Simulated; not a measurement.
**C$_{2}$H$_{7}$AlO: density, localisation and related maps**

The calculation's input:

```
crystal:
  periodic: [false, false, false]
  atoms:
    - { symbol: C, position_ang: [-0.7682, 0.9379, 0.1774] }
    - { symbol: C, position_ang: [-0.0874, -0.3442, 0.3685] }
    - { symbol: O, position_ang: [0.8054, -0.227, 1.4051] }
    - { symbol: Al, position_ang: [0.9792, -0.8551, -1.2934] }
    - { symbol: H, position_ang: [-1.5398, 0.8895, -0.6893] }
    - { symbol: H, position_ang: [-1.3776, 1.2634, 1.0856] }
    - { symbol: H, position_ang: [-0.0675, 1.7992, -0.054] }
    - { symbol: H, position_ang: [-0.7811, -1.1323, 0.5765] }
    - { symbol: H, position_ang: [0.319, -0.2468, 2.3042] }
    - { symbol: H, position_ang: [2.044, 0.0928, -1.8502] }
    - { symbol: H, position_ang: [0.5393, -2.2343, -2.0097] }
magnetization:
  spin_polarized: true
basis:
  gaussian: { orbitals: cc-pVDZ }
hamiltonian:
  xc: b3lyp
relax:
  f_tol: 0.02
  max_steps: 50
output:
  orbitals: {}
```

Command:

```sh
dft run input.yaml --threads 2 --pin off --max-ram 3072MiB --backend cpu --events-out ev --progress --plain --runs-dir out
```

The fields are those of the relaxed geometry.

The calculation used UKS B3LYP/cc-pVDZ.

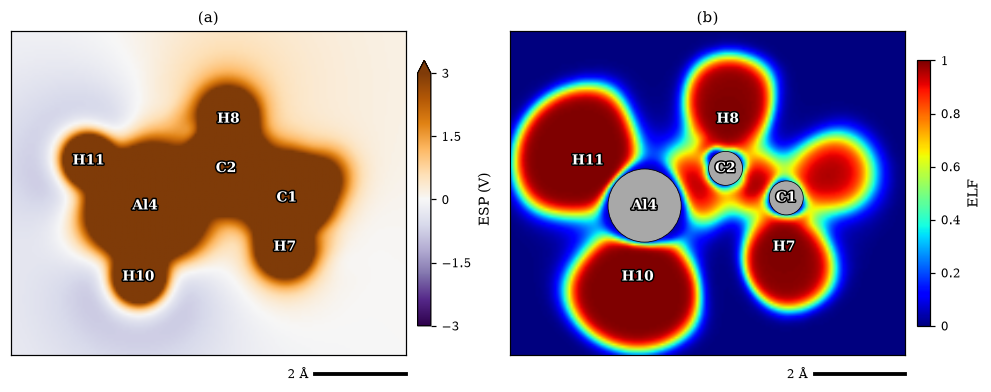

Figure 1. (a) electrostatic potential; (b) electron localisation function on the plane of atoms C2, Al4 and H11. Grey discs cover the atomic cores in the ELF map.

### What do the fields say about this system?

The plane passes through C, Al and H nuclei.
C–C (1.51 Å): the ELF peaks at about 0.95 between the atoms, as expected for a covalent bond.
C–Al (1.97 Å): the ELF peaks at about 0.90 in the valence shell of C, 0.7 Å from its nucleus, and is about 0.75 at the midpoint.
C–H (1.10 Å): the ELF climbs to about 1 towards the hydrogen, as it does in any bond to H; a covalent bond by its length.
Al–H (1.59 Å): the ELF climbs to about 1 towards the hydrogen.
In this plane, outside the dense part of the molecule, the potential is most negative (−0.8 V) near H10.

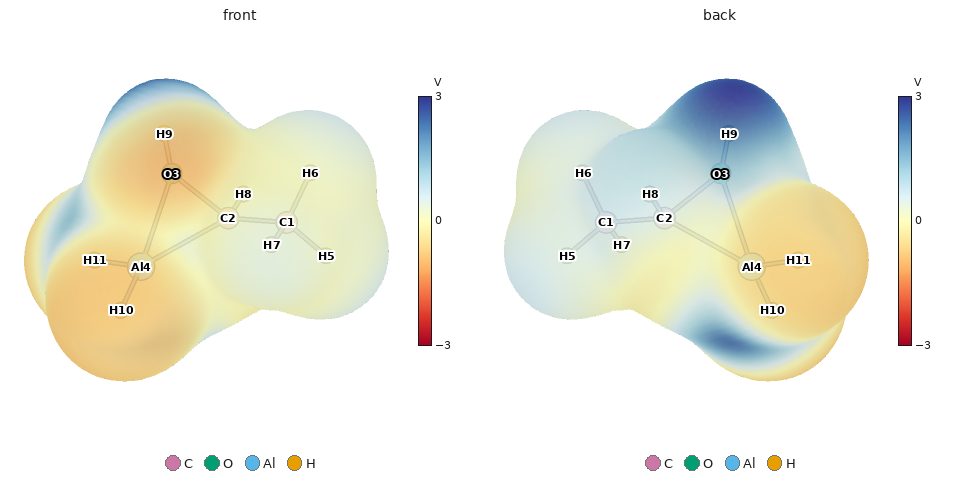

Figure 2. The molecular electrostatic potential painted on the density surface at 0.002 e/bohr³, seen from the front and from behind; red is negative and blue positive.

### Describe the electrostatic potential map.

The most negative region (about −1.0 V) lies over O3, the most positive (about +2.9 V) over H9.

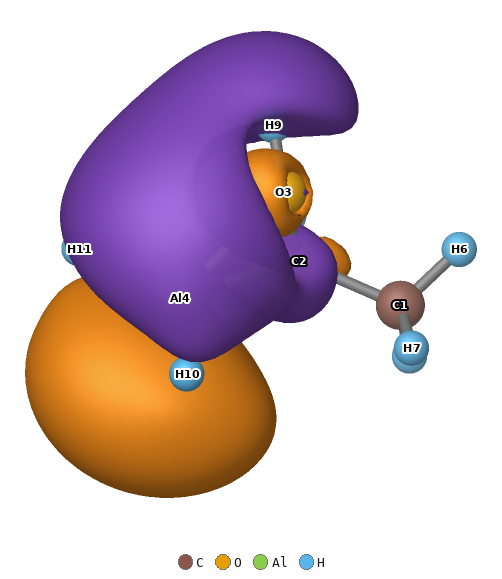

Figure 3. The LUMO at ±0.08 Å⁻³ᐟ² (orange and purple are the two phases), seen at a tilt.

### What is the character of this orbital?

It lies mainly on Al4 (about 60 %), O3 (about 10 %), H9 (about 10 %) and C2 (about 5 %). Its energy is −0.42 eV.

Cost: the B3LYP/cc-pVDZ relaxation behind this (11 atoms in its input) took 64 s of wall time on 2 threads of Arm Neoverse V1, with a peak memory of 0.25 GiB. The host was shared, and the program was a development build.
